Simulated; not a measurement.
# Phonon sideband, S = 25.9

A model of a colour centre with displaced harmonic modes; the modes are chosen for illustration and stand for no material. The left panel shows six vibrations and how strongly an electronic transition excites each, the right one the spectrum that follows, at 150 K and 200 K. The transition without any vibration lies at 3.988 eV (dashed).

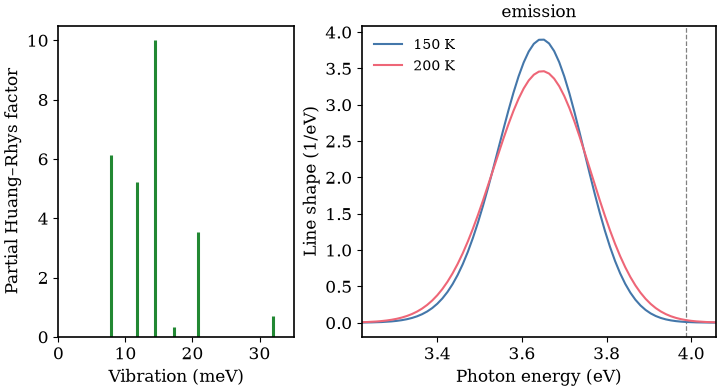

The Huang–Rhys factors add up to 25.93, the mean number of quanta that the transition leaves behind at low temperature. The mode at 14.4 meV carries the largest part of the relaxation energy, which is 0.35 eV in all. At absolute zero the zero-phonon line has a share exp(−25.93) = 5.5 × 10⁻¹² of the line shape, before the factor of the photon energy that emission and absorption add, so the spectrum is all sideband. From 150 K to 200 K the emission's width at half height goes from 228 to 252 meV.

Unless a measurement is named, the values are calculated.

Measured cost: 1 s on 1 thread of Arm Neoverse N1, shared host (sum-sidebands (post-processing)).
